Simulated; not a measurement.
```yaml
crystal:
  periodic: [false, false, false]
  atoms:
    - {symbol: C, position_ang: [-0.017578, 0.299694, 0.125446]}
    - {symbol: O, position_ang: [-1.016009, -0.375785, 0.240550]}
    - {symbol: S, position_ang: [0.326425, -1.407751, 0.301563]}
    - {symbol: H, position_ang: [0.163785, 0.523659, -1.117395]}
    - {symbol: H, position_ang: [0.449593, 1.067238, 0.633036]}
basis:
  gaussian: {orbitals: def2-TZVPP}
hamiltonian: {xc: pbe0, dispersion: d4}
output: {forces: true, orbitals: {seedname: orbitals}}
```

Geometry: atoms displaced at random (about 0.09 Å) from a stationary point of PBE0-D4.

Work out the structure from the coordinates.

Formula CH2OS. As SMILES it reads `C1OS1`.

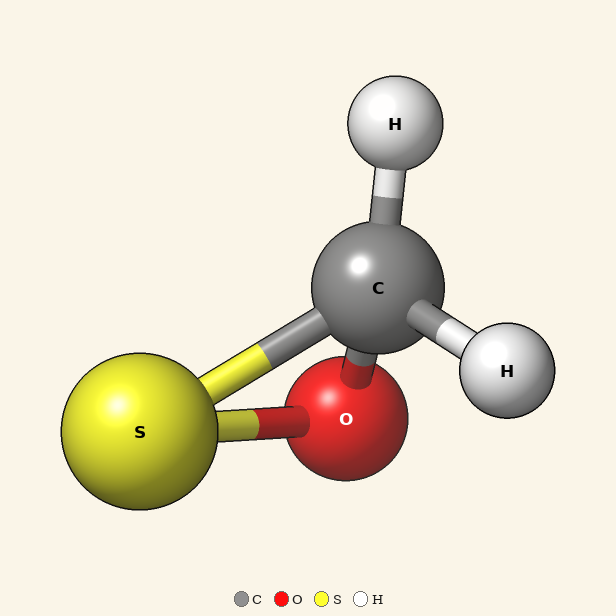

Source: calculation with the program.

Time and hardware: the PBE0-D4/def2-TZVPP run behind this (5 atoms in its input) took 1.2 s (wall time) on 2 threads (processor not recorded). The program was a development build.
